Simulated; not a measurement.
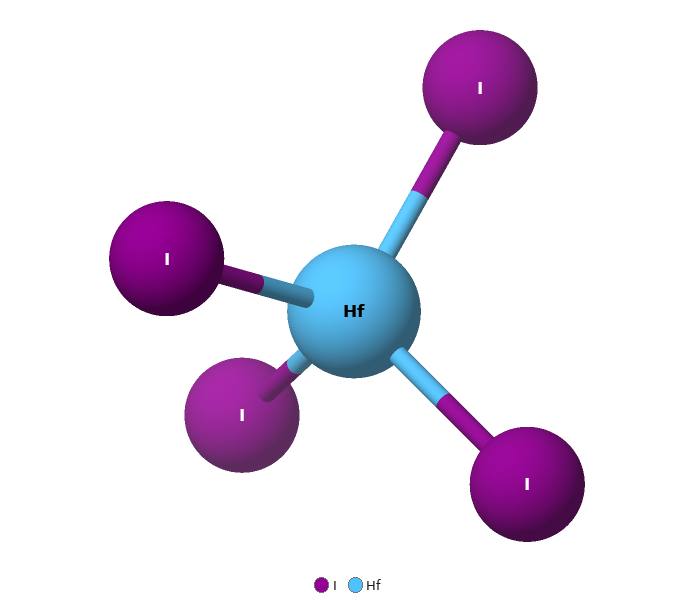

Starting geometry of the run.

The calculation was set up as follows.

```yaml
crystal:
  periodic: [false, false, false]
  atoms:
    - {symbol: I, position_ang: [-1.496633, -0.595692, 2.125759]}
    - {symbol: Hf, position_ang: [0.009983, -0.014721, -0.008302]}
    - {symbol: I, position_ang: [2.328255, -1.342405, 0.148216]}
    - {symbol: I, position_ang: [-1.283275, -0.737762, -2.236828]}
    - {symbol: I, position_ang: [0.491569, 2.616979, -0.070344]}
basis:
  gaussian: {orbitals: def2-SVP}
hamiltonian: {xc: {name: BLYP}, dispersion: d4}
md: {timestep: 1 fs, n_steps: 30, ensemble: nvt_nose_hoover, temperature: 1000, initial_velocities: maxwell_boltzmann, seed: 180}
```

Command:

```sh
dft run in.yaml --threads 2 --pin off --events-out ev --progress --plain --max-ram 22528MiB --backend cpu
```

Result (its end):

```
mean field -33710.24937973 eV, -1238.8288150773 hartree, gradient 1.4e-5 eV, S^2 0.000000; 1 other end points of the search recorded, 0 dependent functions left out
the calculation of the forces begins
reference -33710.24976905 eV, -1238.8288293848 hartree; 56, 56 occupied and 80, 80 virtual orbitals, 1578 factors
md step    30: t =    30.00 fs  T =   221.1 K  F+E_penalty+E_count = -33710.87404328 eV  E_kin = 0.085754 eV  conserved = -33710.79113649 eV  (51 SCF iters)
Total energy: -33710.87443261 eV, -1238.8517853470 hartree
Atom 0 at    -1.497766    -0.620044     2.194267 Å, force     0.139225     0.146528    -0.404343 eV/Å
Atom 1 at    -0.055594     0.039120    -0.079416 Å, force     1.234314    -1.717885     2.443655 eV/Å
Atom 2 at     2.372004    -1.359965     0.168789 Å, force    -0.634707     0.375657    -0.132504 eV/Å
Atom 3 at    -1.242165    -0.712353    -2.216188 Å, force    -1.057458    -0.590245    -1.846157 eV/Å
Atom 4 at     0.500074     2.557757    -0.080046 Å, force     0.318625     1.785945    -0.060651 eV/Å
Dipole moment:    -0.124738     0.170674    -0.213825 e Å
```

The calculation finished and met its thresholds.

The run behind this (5 atoms in its input) took 1.8 min of wall time on 2 threads of AMD EPYC 7R13. The host was shared, and the program was a development build.
